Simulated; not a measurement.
SnH5SClO: geometry relaxation (part 1 of 2)

The run: geometry relaxation of SnH5SClO. Method and program: RKS B3LYP/def2-SVP.

The input holds or restrains some coordinates. It belongs to a series of runs on one base structure; here: pulled along the bonds that form and break, towards end B. Figures and captions count atoms from 1; the log counts them from 0 in places.

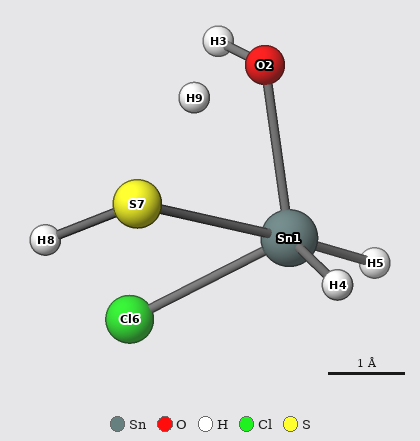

Fig. 1: The structure as given in the input (ball-and-stick view, seen at a tilt; atoms are numbered from 1 in the order of the input). Sticks mark near contacts. Bond lengths as drawn: Cl–Sn 2.41 Å, H–O 1.01 Å, H–S 1.40 Å, H–Sn 1.74 Å, O–Sn 2.31 Å and S–Sn 2.74 Å.

The input
```yaml
crystal:
  periodic: [false, false, false]
  atoms:
    - { symbol: Sn, position_ang: [0.0, 0.0, 0.0] }
    - { symbol: O, position_ang: [0.0, 0.0, 2.31] }
    - { symbol: H, position_ang: [-0.9095, -0.2814, 2.6471] }
    - { symbol: H, position_ang: [1.6408, 0.0, -0.5794] }
    - { symbol: H, position_ang: [-0.8195, 1.4198, -0.5794] }
    - { symbol: Cl, position_ang: [-1.1351, -1.9666, -0.8025] }
    - { symbol: S, position_ang: [1.0196, -2.392, 0.864] }
    - { symbol: H, position_ang: [0.1396, -3.4259, 0.5221] }
    - { symbol: H, position_ang: [0.5223, -1.2255, 2.0831] }
basis:
  gaussian: { orbitals: def2-SVP }
hamiltonian:
  xc: b3lyp
relax:
  f_tol: 0.15
  max_steps: 25
  restrain:
    - { distance: [0, 6], at: 2.44, k: 30.0 }
    - { distance: [8, 1], at: 1.01, k: 30.0 }
    - { distance: [0, 1], at: 3.16, k: 30.0 }
    - { distance: [8, 6], at: 2.6, k: 30.0 }
```

Hardware: 2 threads of Intel Xeon (Emerald Rapids), 12 GiB of memory available, shared host.

Launch command:
```bash
dft run input.yaml --threads 2 --pin off --max-ram 3072MiB --backend cpu --events-out ev --progress --plain --runs-dir out
```

Log
```
The last accepted step is kept in [file] (removed where the run ends without a failure and the disk answers)
Engine: dft, x86_64-unknown-linux-gnu
Functional definition: B3LYP
  parameter a0 = 0.2
  parameter ax = 0.72
  parameter ac = 0.81
  exchange = (1 - a0 - ax)*slater_x + ax*b88_x + a0*exact_x
  correlation = (1 - ac)*vwn_rpa_c + ac*lyp_c
1129 factors; integrals over basis functions are off by at most 3.2e-4 eV
mean field evaluation 1: about -31305.5905 eV, gradient 4.9e1 eV
mean field evaluation 2: about -31284.3029 eV, gradient 1.1e2 eV
mean field evaluation 4: about -31310.3036 eV, gradient 6.4e0 eV
mean field evaluation 8: about -31310.4318 eV, gradient 6.9e-2 eV
mean field -31310.43180647 eV, -1150.6371459148 hartree, gradient 7.2e-5 eV, S^2 0.000000; 0 other end points of the search recorded, 0 dependent functions left out
the calculation of the forces begins
reference -31310.43206901 eV, -1150.6371555629 hartree; 34, 34 occupied and 67, 67 virtual orbitals, 1129 factors
relax step   1: F+E_penalty+E_count = -31310.43180647 eV  Δ(F+E_penalty+E_count) = +0.000e0 eV  max|allowed force component| = 2.496e0 eV/Å  E_restraint = 24.54358999 eV  max|allowed force component, restraints' pulls added| = 2.625e1 eV/Å  Δτ_max = 0.0000 Å  (25 SCF iters, accepted)
  distance Sn 0 - S 6 = 2.7400 Å
  distance H 8 - O 1 = 1.3513 Å
  distance Sn 0 - O 1 = 2.3100 Å
  distance H 8 - S 6 = 1.7590 Å
these checks for a lower state are left out or cut short: starts, cluster_reference, orbital_swaps, neighbouring_geometries, increment
1129 factors; integrals over basis functions are off by at most 5.7e-4 eV
mean field evaluation 16: about -31309.6461 eV, gradient 1.6e1 eV
mean field -31310.57259884 eV, -1150.6423199390 hartree, gradient 1.0e-5 eV, S^2 0.000000; 0 other end points of the search recorded, 0 dependent functions left out
[... from here on the field's lines of each further geometry are left out, up to the last ...]
relax step   2: F+E_penalty+E_count = -31310.57259884 eV  Δ(F+E_penalty+E_count) = -1.408e-1 eV  max|allowed force component| = 2.983e0 eV/Å  E_restraint = 10.01349719 eV  max|allowed force component, restraints' pulls added| = 1.706e1 eV/Å  Δτ_max = 0.1949 Å  (34 SCF iters, accepted)
relax step   3: F+E_penalty+E_count = -31310.91655322 eV  Δ(F+E_penalty+E_count) = -3.440e-1 eV  max|allowed force component| = 3.157e0 eV/Å  E_restraint = 2.72444684 eV  max|allowed force component, restraints' pulls added| = 7.947e0 eV/Å  Δτ_max = 0.1948 Å  (32 SCF iters, accepted)
relax step   4: F+E_penalty+E_count = -31311.54330189 eV  Δ(F+E_penalty+E_count) = -6.267e-1 eV  max|allowed force component| = 1.741e0 eV/Å  E_restraint = 0.36547349 eV  max|allowed force component, restraints' pulls added| = 2.820e0 eV/Å  Δτ_max = 0.1949 Å  (30 SCF iters, accepted)
relax step   5: F+E_penalty+E_count = -31312.16334550 eV  Δ(F+E_penalty+E_count) = -6.200e-1 eV  max|allowed force component| = 7.989e-1 eV/Å  E_restraint = 0.04716926 eV  max|allowed force component, restraints' pulls added| = 7.564e-1 eV/Å  Δτ_max = 0.1946 Å  (27 SCF iters, accepted)
relax step   6: F+E_penalty+E_count = -31312.56417360 eV  Δ(F+E_penalty+E_count) = -4.008e-1 eV  max|allowed force component| = 1.243e0 eV/Å  E_restraint = 0.00780891 eV  max|allowed force component, restraints' pulls added| = 9.135e-1 eV/Å  Δτ_max = 0.1947 Å  (27 SCF iters, accepted)
relax step   7: F+E_penalty+E_count = -31312.83824137 eV  Δ(F+E_penalty+E_count) = -2.741e-1 eV  max|allowed force component| = 1.301e0 eV/Å  E_restraint = 0.00520268 eV  max|allowed force component, restraints' pulls added| = 9.914e-1 eV/Å  Δτ_max = 0.1907 Å  (26 SCF iters, accepted)
relax step   8: F+E_penalty+E_count = -31313.05956800 eV  Δ(F+E_penalty+E_count) = -2.213e-1 eV  max|allowed force component| = 1.039e0 eV/Å  E_restraint = 0.00596466 eV  max|allowed force component, restraints' pulls added| = 6.047e-1 eV/Å  Δτ_max = 0.1992 Å  (26 SCF iters, accepted)
relax step   9: F+E_penalty+E_count = -31313.17353935 eV  Δ(F+E_penalty+E_count) = -1.140e-1 eV  max|allowed force component| = 8.259e-1 eV/Å  E_restraint = 0.00835959 eV  max|allowed force component, restraints' pulls added| = 2.767e-1 eV/Å  Δτ_max = 0.1950 Å  (26 SCF iters, accepted)
relax step  10: F+E_penalty+E_count = -31313.21030575 eV  Δ(F+E_penalty+E_count) = -3.677e-2 eV  max|allowed force component| = 6.573e-1 eV/Å  E_restraint = 0.00984941 eV  max|allowed force component, restraints' pulls added| = 1.410e-1 eV/Å  Δτ_max = 0.2000 Å  (26 SCF iters, accepted)
relax step  11: F+E_penalty+E_count = -31313.24825072 eV  Δ(F+E_penalty+E_count) = -3.794e-2 eV  max|allowed force component| = 6.886e-1 eV/Å  E_restraint = 0.01079307 eV  max|allowed force component, restraints' pulls added| = 1.842e-1 eV/Å  Δτ_max = 0.1950 Å  (26 SCF iters, accepted)
relax step  12: F+E_penalty+E_count = -31313.29123109 eV  Δ(F+E_penalty+E_count) = -4.298e-2 eV  max|allowed force component| = 7.647e-1 eV/Å  E_restraint = 0.00968060 eV  max|allowed force component, restraints' pulls added| = 3.351e-1 eV/Å  Δτ_max = 0.1951 Å  (25 SCF iters, accepted)
relax step  13: F+E_penalty+E_count = -31313.33623062 eV  Δ(F+E_penalty+E_count) = -4.500e-2 eV  max|allowed force component| = 9.248e-1 eV/Å  E_restraint = 0.00550002 eV  max|allowed force component, restraints' pulls added| = 5.356e-1 eV/Å  Δτ_max = 0.1980 Å  (26 SCF iters, accepted)
relax step  14: F+E_penalty+E_count = -31313.36240358 eV  Δ(F+E_penalty+E_count) = -2.617e-2 eV  max|allowed force component| = 1.033e0 eV/Å  E_restraint = 0.00351389 eV  max|allowed force component, restraints' pulls added| = 5.849e-1 eV/Å  Δτ_max = 0.1953 Å  (26 SCF iters, accepted)
relax step  15: F+E_penalty+E_count = -31313.42081650 eV  Δ(F+E_penalty+E_count) = -5.841e-2 eV  max|allowed force component| = 7.383e-1 eV/Å  E_restraint = 0.00804477 eV  max|allowed force component, restraints' pulls added| = 1.080e-1 eV/Å  Δτ_max = 0.2000 Å  (26 SCF iters, accepted)
relax step  16: F+E_penalty+E_count = -31313.41164119 eV  Δ(F+E_penalty+E_count) = +9.175e-3 eV  max|allowed force component| = 8.180e-1 eV/Å  E_restraint = 0.00770033 eV  max|allowed force component, restraints' pulls added| = 6.618e-1 eV/Å  Δτ_max = 0.1779 Å  (26 SCF iters, rejected (line search))
relax step  17: F+E_penalty+E_count = -31313.42712338 eV  Δ(F+E_penalty+E_count) = -6.307e-3 eV  max|allowed force component| = 6.956e-1 eV/Å  E_restraint = 0.00854373 eV  max|allowed force component, restraints' pulls added| = 2.423e-1 eV/Å  Δτ_max = 0.0865 Å  (27 SCF iters, accepted)
the calculation of the forces begins
reference -31313.43173314 eV, -1150.7473911866 hartree; 34, 34 occupied and 67, 67 virtual orbitals, 1130 factors
relax step  18: F+E_penalty+E_count = -31313.43146477 eV  Δ(F+E_penalty+E_count) = -4.341e-3 eV  max|allowed force component| = 7.167e-1 eV/Å  E_restraint = 0.00827051 eV  max|allowed force component, restraints' pulls added| = 6.296e-2 eV/Å  Δτ_max = 0.0995 Å  (27 SCF iters, accepted)
```

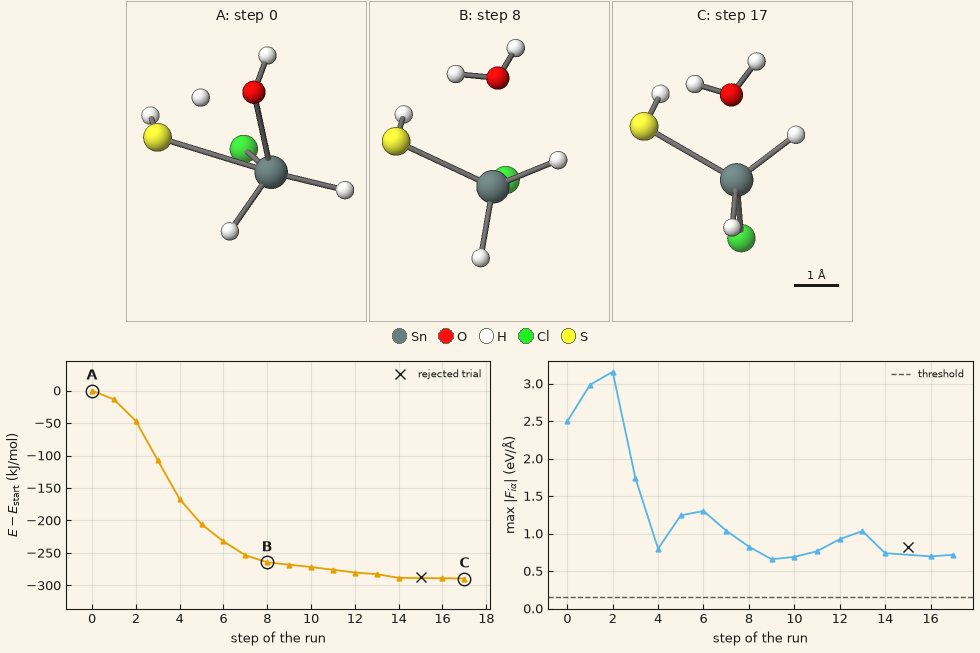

Fig. 2: Frames of the restrained relaxation (ball-and-stick view, seen at a tilt) above the curves, on which the letters mark them (the first geometry is step 0 here and step 1 in the log).

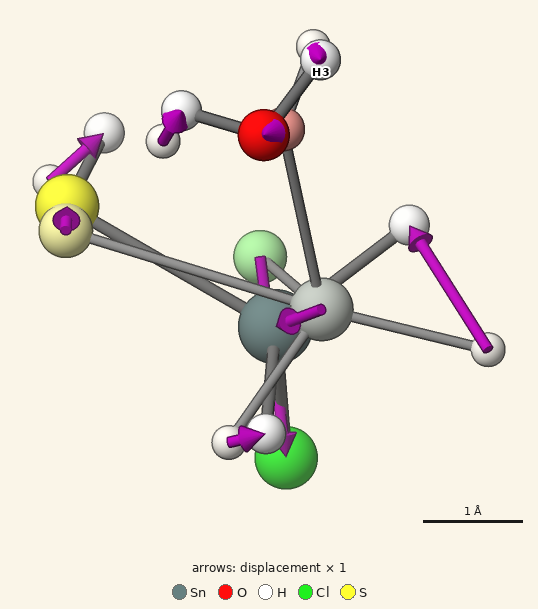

Fig. 3: Start (faint) and end (solid) with the displacements as pink arrows, at true length (ball-and-stick view, seen at a tilt). The two geometries are laid on each other by the best rigid fit. Cl6 moves most after the best rigid fit: 2.08 Å. By element the largest moves are Cl 2.08 Å, H 1.70 Å, Sn 0.78 Å, O 0.56 Å, S 0.42 Å. Among the contacts that change: Sn1–O2 2.310 → 3.155 Å, O2–H9 1.351 → 0.988 Å, Sn1–S7 2.740 → 2.445 Å, S7–H8 1.400 → 1.355 Å. New bonds form: O2–H9 (1.35 → 0.99 Å). Bonds break: Sn1–O2 (2.31 → 3.16 Å). Among the angles that change: H5–Sn1–S7 173.4° → 112.4°, Cl6–Sn1–S7 64.4° → 106.5°, H4–Sn1–S7 75.8° → 107.4°. After 17 geometry steps the energy has fallen by 289.4 kJ/mol. The largest force component goes from 2.5 to 0.72 eV/Å. The line search rejected the trial step at point 15 (counted from 0) and went back. (Atoms are counted from 1 in the order of the input.)

```
  distance Sn 0 - S 6 = 2.4452 Å
  distance H 8 - O 1 = 0.9876 Å
  distance Sn 0 - O 1 = 3.1552 Å
  distance H 8 - S 6 = 2.5998 Å
1130 factors; integrals over basis functions are off by at most 1.1e-3 eV
mean field -31313.43146477 eV, -1150.7473813240 hartree, gradient 1.1e-5 eV, S^2 0.000000; 1 other end points of the search recorded, 0 dependent functions left out
the calculation of the forces begins
reference -31313.43173314 eV, -1150.7473911866 hartree; 34, 34 occupied and 67, 67 virtual orbitals, 1130 factors
Total energy: -31313.43173314 eV, -1150.7473911866 hartree
Atom 0 at    -0.015235    -0.685976    -0.414170 Å, force    -0.006336     0.160351     0.046955 eV/Å
Atom 1 at     0.472700     0.249624     2.559393 Å, force     0.185359    -0.716668    -0.114599 eV/Å
Atom 2 at    -0.366548     0.335494     3.031669 Å, force    -0.038058    -0.010879     0.027344 eV/Å
Atom 3 at     1.274705     0.415657    -0.584969 Å, force    -0.013495    -0.001014    -0.005814 eV/Å
Atom 4 at    -1.528853    -0.134232     0.160206 Å, force    -0.000494    -0.013002     0.007200 eV/Å
Atom 5 at    -0.518274    -1.489051    -2.606955 Å, force     0.013393     0.008957     0.013944 eV/Å
Atom 6 at     0.821859    -2.601821     0.853847 Å, force    -0.009717    -0.121269     0.064625 eV/Å
Atom 7 at    -0.368633    -3.249602     0.832190 Å, force     0.033281     0.006613     0.012462 eV/Å
Atom 8 at     0.686479    -0.711693     2.633788 Å, force    -0.163933     0.686909    -0.052117 eV/Å
Dipole moment:    -0.321840     0.066069     0.612142 e Å
```

Trajectory as extended XYZ (Å, eV, eV/Å), 18 frames, from step=1 to step=18
```
9
Properties=species:S:1:pos:R:3:forces:R:3 step=1 energy=-31310.43181
Sn    0.0000    0.0000    0.0000    0.7458  -0.9093   0.0991
O     0.0000    0.0000    2.3100   -0.8679  -1.7428  -0.9312
H    -0.9095   -0.2814    2.6471    1.3642   0.6011  -0.5504
H     1.6408    0.0000   -0.5794   -0.2607   0.5110   0.1347
H    -0.8195    1.4198   -0.5794   -0.2480  -0.1724   0.4888
Cl   -1.1351   -1.9666   -0.8025   -2.4957   1.0992  -1.8881
S     1.0196   -2.3920    0.8640    1.8632  -0.7338   2.0335
H     0.1396   -3.4259    0.5221    0.5117   1.1175   0.9234
H     0.5223   -1.2255    2.0831   -0.6126   0.2294  -0.3099
9
Properties=species:S:1:pos:R:3:forces:R:3 step=2 energy=-31310.57260
Sn    0.0408   -0.0861   -0.1471    0.1534  -0.2422   0.8293
O     0.0206   -0.0315    2.4709    0.4263  -2.9826  -1.7155
H    -0.9162   -0.2820    2.6505    0.5751   0.2378   0.0457
H     1.6447    0.0058   -0.5815    0.7553   0.5258  -0.4369
H    -0.8208    1.4144   -0.5733    0.0342  -0.6347   0.5594
Cl   -1.1700   -1.9602   -0.8307   -2.9422   0.3561  -2.2277
S     1.0628   -2.4221    0.7415    1.6101  -0.3869   1.8493
H     0.1387   -3.4214    0.5292    0.3981   0.7221   0.4265
H     0.4576   -1.0884    2.2056   -1.0103   2.4047   0.6700
```
